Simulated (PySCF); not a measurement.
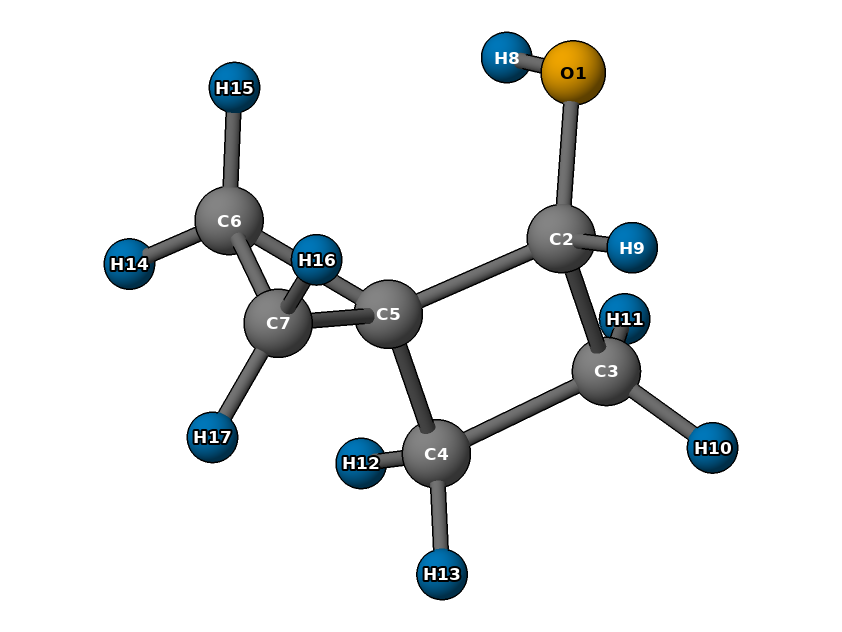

The questions are on isotropic NMR shieldings of the C atoms. The geometry was computed by an optimisation with GFN2-xTB. No frequency run is at hand to confirm it as a minimum. Properties computed with GIAO PBE0/pcSseg-1 NMR shielding, non-relativistic, gas phase (PySCF 2.14.0).

Give the isotropic NMR shieldings of the C atoms atom by atom.

| atom | σ (ppm) |
| --- | --- |
| C2 | 111.6 |
| C3 | 154.8 |
| C4 | 161.6 |
| C5 | 158.7 |
| C6 | 176.0 |
| C7 | 172.0 |

The PBE0/pcSseg-1 NMR shielding run behind this (17 atoms in its input) took 18 s of wall time on one thread (processor not recorded).
